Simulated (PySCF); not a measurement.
**Run report: CF3 (charge −1), geometry relaxation**

CF3, charge −1, SMILES F[C-](F)F, computed with PBE0/def2-TZVPD, RKS, dispersion D4 (PySCF 2.14.0).

The atoms were displaced at random from an optimised geometry. Figures and captions count atoms from 1; the log counts them from 0 in places.

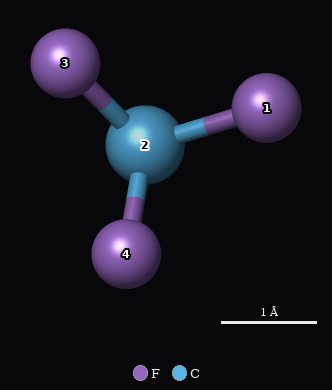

*The starting structure (ball-and-stick view, seen on its broad side; atoms are numbered from 1 in the order of the input).*

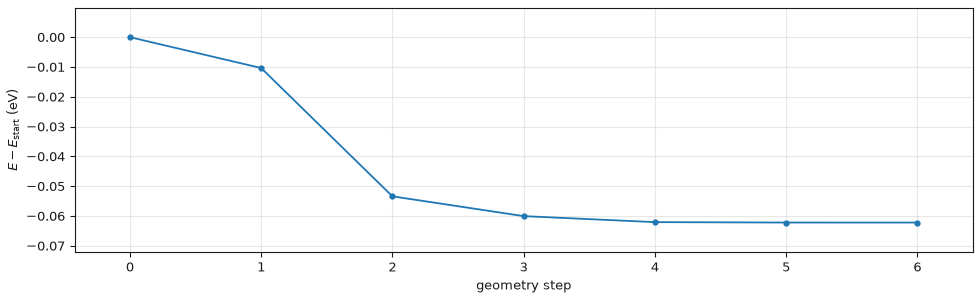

*Progress of the relaxation, step by step (steps are counted from 0).*

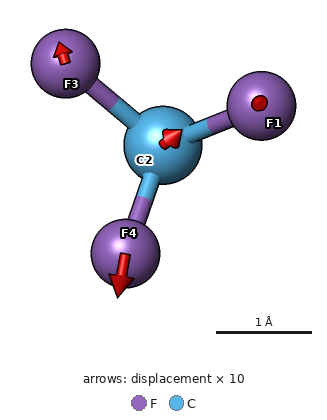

*The starting structure with the displacements as red arrows, magnified 10 times (ball-and-stick view, seen at a tilt). The two geometries are laid on each other by the best rigid fit.*

Over 6 geometry steps the energy falls by 0.062 eV. Largest force component: 1.3 eV/Å at the start, 0.0055 eV/Å at the end. The largest move after the best rigid fit is that of F4, 0.049 Å. By element the largest moves are F 0.049 Å, C 0.032 Å. Among the contacts that change: C2–F4 1.362 → 1.420 Å, F1–C2 1.462 → 1.420 Å, C2–F3 1.401 → 1.420 Å. (Atoms are counted from 1 in the order of the input.)

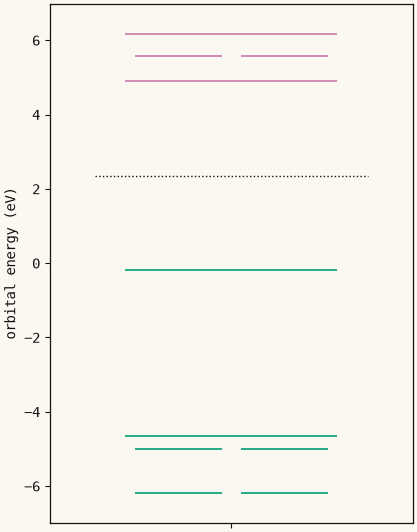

*Orbital energies near the frontier; the dotted line parts filled from empty levels, and levels within 0.02 eV of each other stand side by side.*

Highest filled −0.19 eV, lowest empty 4.91 eV, 5.10 eV apart.

These pictures come from the run below.

### Input (run.py)
```python
from pyscf import gto, dft
from pyscf.geomopt.geometric_solver import kernel as optimise

system = gto.M(
    atom='input.xyz',
    basis='def2-tzvpd',
    max_memory=1860,
    spin=0,
    charge=-1,
    verbose=3,
)

mf = dft.RKS(system)
mf.xc = 'pbe0'
mf = mf.density_fit(auxbasis='def2-universal-jkfit')
mf.disp = 'd4'
mf.conv_tol = 1e-09
mf.max_cycle = 100
mf.grids.level = 4
converged, mol_eq = optimise(mf, maxsteps=100)
print('converged:', converged)
print(mol_eq.tostring())

mf.reset(mol_eq)
system = mol_eq
mf.kernel()
energy = mf.e_tot
print('Final energy', energy)
```

### File input.xyz
```
4
CF3
F     -1.215748     0.066220     0.362036
C     -0.045924    -0.089712    -0.500261
F      0.662717    -1.022699     0.268360
F      0.615595     1.044568    -0.138565
```

Command:
```bash
OMP_NUM_THREADS=1 python run.py
```

### The program's output
```
#|     Arguments passed to driver run_optimizer():      |#
customengine              <pyscf.geomopt.geometric_solver.PySCFEngine object>
maxiter                   100
----------------------------------------------------------
Custom engine selected.
Bonds will be generated from interatomic distances less than 1.20 times sum of covalent radii
12 internal coordinates being used (instead of 12 Cartesians)
Internal coordinate system (atoms numbered from 1):
Distance 1-2
Distance 2-3
Distance 2-4
Angle 1-2-3
Angle 1-2-4
Angle 3-2-4
Translation-X 1-4
Translation-Y 1-4
Translation-Z 1-4
Rotation-A 1-4
Rotation-B 1-4
Rotation-C 1-4
<class 'geometric.internal.Distance'> : 3
<class 'geometric.internal.Angle'> : 3
<class 'geometric.internal.TranslationX'> : 1
<class 'geometric.internal.TranslationY'> : 1
<class 'geometric.internal.TranslationZ'> : 1
<class 'geometric.internal.RotationA'> : 1
<class 'geometric.internal.RotationB'> : 1
<class 'geometric.internal.RotationC'> : 1
> ===== Optimization Info: ====
> Job type: Energy minimization
> Maximum number of optimization cycles: 100
> Initial / maximum trust radius (Angstrom): 0.100 / 0.300
> Convergence Criteria:
> Will converge when all 5 criteria are reached:
>  |Delta-E| < 1.00e-06
>  RMS-Grad  < 3.00e-04
>  Max-Grad  < 4.50e-04
>  RMS-Disp  < 1.20e-03
>  Max-Disp  < 1.80e-03
> === End Optimization Info ===

Geometry optimization cycle 1
Cartesian coordinates (Angstrom)
 Atom        New coordinates             dX        dY        dZ
   F  -1.215748   0.066220   0.362036    0.000000  0.000000  0.000000
   C  -0.045924  -0.089712  -0.500261    0.000000  0.000000  0.000000
   F   0.662717  -1.022699   0.268360    0.000000  0.000000  0.000000
   F   0.615595   1.044568  -0.138565    0.000000  0.000000  0.000000

WARN: Mole.unit (angstrom) is changed to Bohr

converged SCF energy = -337.445658743392
--------------- DFRKS_Scanner gradients ---------------
         x                y                z
0 F     0.0012316570     0.0035897225     0.0065218030
1 C     0.0188308238     0.0091026777    -0.0056850767
2 F    -0.0051133087     0.0129503473    -0.0017860620
3 F    -0.0149156174    -0.0256189658     0.0009516426
----------------------------------------------
cycle 1: E = -337.445658743  dE = -337.446  norm(grad) = 0.0400434
Step    0 : Gradient = 2.002e-02/2.966e-02 (rms/max) Energy = -337.4456587434
Hessian Eigenvalues: 5.00000e-02 5.00000e-02 5.00000e-02 ... 3.67611e-01 4.54191e-01 5.25469e-01

Geometry optimization cycle 2
Cartesian coordinates (Angstrom)
 Atom        New coordinates             dX        dY        dZ
   F  -1.246559   0.049904   0.354976   -0.030811 -0.016316 -0.007060
   C  -0.045885  -0.079903  -0.460025    0.000039  0.009809  0.040236
   F   0.666789  -1.065791   0.263539    0.004072 -0.043092 -0.004821
   F   0.640875   1.093160  -0.167018    0.025280  0.048592 -0.028453
converged SCF energy = -337.446039253036
--------------- DFRKS_Scanner gradients ---------------
         x                y                z
0 F    -0.0152697691    -0.0019316061     0.0004664704
1 C     0.0170018271     0.0113555393     0.0172684101
2 F     0.0001807315    -0.0086096654    -0.0058694387
3 F    -0.0018799492    -0.0008205014    -0.0118638234
----------------------------------------------
cycle 2: E = -337.446039253  dE = -0.00038051  norm(grad) = 0.0347403
Step    1 : Displace = 4.660e-02/6.205e-02 (rms/max) Trust = 1.000e-01 (=) Grad = 1.737e-02/2.676e-02 (rms/max) E (change) = -337.4460392530 (-3.805e-04) Quality = 0.160
Hessian Eigenvalues: 4.99994e-02 5.00000e-02 5.00000e-02 ... 4.04559e-01 4.69649e-01 6.41794e-01

Geometry optimization cycle 3
Cartesian coordinates (Angstrom)
 Atom        New coordinates             dX        dY        dZ
   F  -1.223484   0.051320   0.357235    0.023075  0.001416  0.002258
   C  -0.056592  -0.087800  -0.485063   -0.010707 -0.007897 -0.025038
   F   0.659726  -1.047954   0.270732   -0.007063  0.017837  0.007193
   F   0.634499   1.081739  -0.151490   -0.006375 -0.011421  0.015528
converged SCF energy = -337.447620930397
--------------- DFRKS_Scanner gradients ---------------
         x                y                z
0 F    -0.0054828463    -0.0007292359     0.0038388592
1 C     0.0099883571     0.0053818473    -0.0004401590
2 F    -0.0017028692    -0.0007060435    -0.0004468646
3 F    -0.0027604449    -0.0039305560    -0.0029552663
----------------------------------------------
cycle 3: E = -337.44762093  dE = -0.00158168  norm(grad) = 0.0144795
Step    2 : Displace = 2.332e-02/2.829e-02 (rms/max) Trust = 2.330e-02 (-) Grad = 7.240e-03/1.135e-02 (rms/max) E (change) = -337.4476209304 (-1.582e-03) Quality = 1.169
Hessian Eigenvalues: 4.99977e-02 5.00000e-02 5.00000e-02 ... 3.98504e-01 4.66514e-01 6.47431e-01

Geometry optimization cycle 4
Cartesian coordinates (Angstrom)
 Atom        New coordinates             dX        dY        dZ
   F  -1.218502   0.056064   0.353185    0.004982  0.004745 -0.004050
   C  -0.067125  -0.094301  -0.486423   -0.010534 -0.006501 -0.001360
   F   0.664655  -1.045796   0.270300    0.004929  0.002158 -0.000432
   F   0.632718   1.080402  -0.145489   -0.001782 -0.001337  0.006002
converged SCF energy = -337.447865104686
--------------- DFRKS_Scanner gradients ---------------
         x                y                z
0 F    -0.0024737111     0.0009460324     0.0021710844
1 C     0.0040029636     0.0013732921    -0.0021843149
2 F     0.0002618539     0.0006156011     0.0000466896
3 F    -0.0017511848    -0.0029224856    -0.0000382411
----------------------------------------------
cycle 4: E = -337.447865105  dE = -0.000244174  norm(grad) = 0.0068167
Step    3 : Displace = 8.463e-03/1.197e-02 (rms/max) Trust = 3.295e-02 (+) Grad = 3.408e-03/4.762e-03 (rms/max) E (change) = -337.4478651047 (-2.442e-04) Quality = 1.274
Hessian Eigenvalues: 4.99647e-02 5.00000e-02 5.00000e-02 ... 4.08054e-01 4.63997e-01 7.15993e-01

Geometry optimization cycle 5
Cartesian coordinates (Angstrom)
 Atom        New coordinates             dX        dY        dZ
   F  -1.212565   0.051994   0.350823    0.005937 -0.004071 -0.002361
   C  -0.073669  -0.095447  -0.485344   -0.006543 -0.001146  0.001079
   F   0.660440  -1.047532   0.271573   -0.004215 -0.001736  0.001273
   F   0.634325   1.086336  -0.145171    0.001608  0.005934  0.000317
converged SCF energy = -337.447939123244
--------------- DFRKS_Scanner gradients ---------------
         x                y                z
0 F     0.0004403770    -0.0000987447     0.0005267809
1 C     0.0000651540     0.0002329873    -0.0014873043
2 F    -0.0002436518     0.0002652052     0.0005833470
3 F    -0.0002248315    -0.0003918362     0.0003715652
----------------------------------------------
cycle 5: E = -337.447939123  dE = -7.40186e-05  norm(grad) = 0.00188784
Step    4 : Displace = 6.319e-03/8.020e-03 (rms/max) Trust = 4.660e-02 (+) Grad = 9.439e-04/1.507e-03 (rms/max) E (change) = -337.4479391232 (-7.402e-05) Quality = 1.030
Hessian Eigenvalues: 4.98890e-02 5.00000e-02 5.00000e-02 ... 4.04374e-01 4.63096e-01 6.77764e-01

Geometry optimization cycle 6
Cartesian coordinates (Angstrom)
 Atom        New coordinates             dX        dY        dZ
   F  -1.214269   0.052601   0.350119   -0.001705  0.000608 -0.000704
   C  -0.074718  -0.095891  -0.483401   -0.001049 -0.000445  0.001943
   F   0.661460  -1.048453   0.270655    0.001020 -0.000921 -0.000918
   F   0.634282   1.086742  -0.145237   -0.000043  0.000406 -0.000066
converged SCF energy = -337.447944137609
--------------- DFRKS_Scanner gradients ---------------
         x                y                z
0 F     0.0000132757     0.0000844436    -0.0000223266
1 C    -0.0002255764     0.0000574490    -0.0001883259
2 F     0.0002299713    -0.0000773290     0.0001263037
3 F     0.0000188985    -0.0000583854     0.0000787565
----------------------------------------------
cycle 6: E = -337.447944138  dE = -5.01436e-06  norm(grad) = 0.000426902
Step    5 : Displace = 1.643e-03/2.034e-03 (rms/max) Trust = 6.590e-02 (+) Grad = 2.135e-04/2.994e-04 (rms/max) E (change) = -337.4479441376 (-5.014e-06) Quality = 0.975
Hessian Eigenvalues: 4.94686e-02 4.99988e-02 5.00000e-02 ... 3.86495e-01 4.59359e-01 6.43913e-01

Geometry optimization cycle 7
Cartesian coordinates (Angstrom)
 Atom        New coordinates             dX        dY        dZ
   F  -1.214572   0.052236   0.350280   -0.000303 -0.000365  0.000161
   C  -0.074813  -0.095764  -0.483212   -0.000095  0.000127  0.000189
   F   0.660628  -1.048688   0.270521   -0.000832 -0.000235 -0.000134
   F   0.633943   1.086954  -0.145212   -0.000339  0.000212  0.000025
converged SCF energy = -337.447944403123
--------------- DFRKS_Scanner gradients ---------------
         x                y                z
0 F     0.0000134213     0.0000045101    -0.0000125971
1 C    -0.0000540367     0.0001070011    -0.0000473186
2 F     0.0000822847    -0.0000946869     0.0000733647
3 F    -0.0000048222    -0.0000105591    -0.0000189537
----------------------------------------------
cycle 7: E = -337.447944403  dE = -2.65515e-07  norm(grad) = 0.000196418
Step    6 : Displace = 3.589e-04/4.265e-04 (rms/max) Trust = 9.320e-02 (+) Grad = 9.821e-05/1.453e-04 (rms/max) E (change) = -337.4479444031 (-2.655e-07) Quality = 1.114
Hessian Eigenvalues: 4.94686e-02 4.99988e-02 5.00000e-02 ... 3.86495e-01 4.59359e-01 6.43913e-01
Converged! =D

converged: True
F          -1.21457201        0.05223623        0.35028027
C          -0.07481266       -0.09576427       -0.48321217
F           0.66062753       -1.04868778        0.27052137
F           0.63394265        1.08695413       -0.14521180
converged SCF energy = -337.44794440326
Final energy -337.4479444032596
```

### Trajectory as extended XYZ (Å, eV, eV/Å), 7 frames, from step=0 to step=6
```
4
Properties=species:S:1:pos:R:3:forces:R:3 step=0 energy=-9182.36416
F    -1.2157    0.0662    0.3620   -0.0633  -0.1846  -0.3354
C    -0.0459   -0.0897   -0.5003   -0.9683  -0.4681   0.2923
F     0.6627   -1.0227    0.2684    0.2629  -0.6659   0.0918
F     0.6156    1.0446   -0.1386    0.7670   1.3174  -0.0489
4
Properties=species:S:1:pos:R:3:forces:R:3 step=1 energy=-9182.37451
F    -1.2466    0.0499    0.3550    0.7852   0.0993  -0.0240
C    -0.0459   -0.0799   -0.4600   -0.8743  -0.5839  -0.8880
F     0.6668   -1.0658    0.2635   -0.0093   0.4427   0.3018
F     0.6409    1.0932   -0.1670    0.0967   0.0422   0.6101
4
Properties=species:S:1:pos:R:3:forces:R:3 step=2 energy=-9182.41755
F    -1.2235    0.0513    0.3572    0.2819   0.0375  -0.1974
C    -0.0566   -0.0878   -0.4851   -0.5136  -0.2767   0.0226
F     0.6597   -1.0480    0.2707    0.0876   0.0363   0.0230
F     0.6345    1.0817   -0.1515    0.1419   0.2021   0.1520
4
Properties=species:S:1:pos:R:3:forces:R:3 step=3 energy=-9182.42420
F    -1.2185    0.0561    0.3532    0.1272  -0.0486  -0.1116
C    -0.0671   -0.0943   -0.4864   -0.2058  -0.0706   0.1123
F     0.6647   -1.0458    0.2703   -0.0135  -0.0317  -0.0024
F     0.6327    1.0804   -0.1455    0.0901   0.1503   0.0020
4
Properties=species:S:1:pos:R:3:forces:R:3 step=4 energy=-9182.42621
F    -1.2126    0.0520    0.3508   -0.0226   0.0051  -0.0271
C    -0.0737   -0.0954   -0.4853   -0.0034  -0.0120   0.0765
F     0.6604   -1.0475    0.2716    0.0125  -0.0136  -0.0300
F     0.6343    1.0863   -0.1452    0.0116   0.0201  -0.0191
4
Properties=species:S:1:pos:R:3:forces:R:3 step=5 energy=-9182.42635
F    -1.2143    0.0526    0.3501   -0.0007  -0.0043   0.0011
C    -0.0747   -0.0959   -0.4834    0.0116  -0.0030   0.0097
F     0.6615   -1.0485    0.2707   -0.0118   0.0040  -0.0065
F     0.6343    1.0867   -0.1452   -0.0010   0.0030  -0.0040
4
Properties=species:S:1:pos:R:3:forces:R:3 step=6 energy=-9182.42635
F    -1.2146    0.0522    0.3503   -0.0007  -0.0002   0.0006
C    -0.0748   -0.0958   -0.4832    0.0028  -0.0055   0.0024
F     0.6606   -1.0487    0.2705   -0.0042   0.0049  -0.0038
F     0.6339    1.0870   -0.1452    0.0002   0.0005   0.0010
```

### Key numbers

| quantity | value |
| --- | --- |
| outcome | converged |
| total energy | −337.447944 hartree |
| dispersion energy | −0.001396 hartree |
| basis functions | 157 |
| HOMO | −0.19 eV |
| LUMO | 4.91 eV |
| hardware | 1 thread of Intel Xeon (Granite Rapids), 32 GiB of memory available, shared host |
| wall time | 71 s |
| peak memory | 1.4 GiB |

Further notes kept with the run: dipole of an ion depends on the origin.
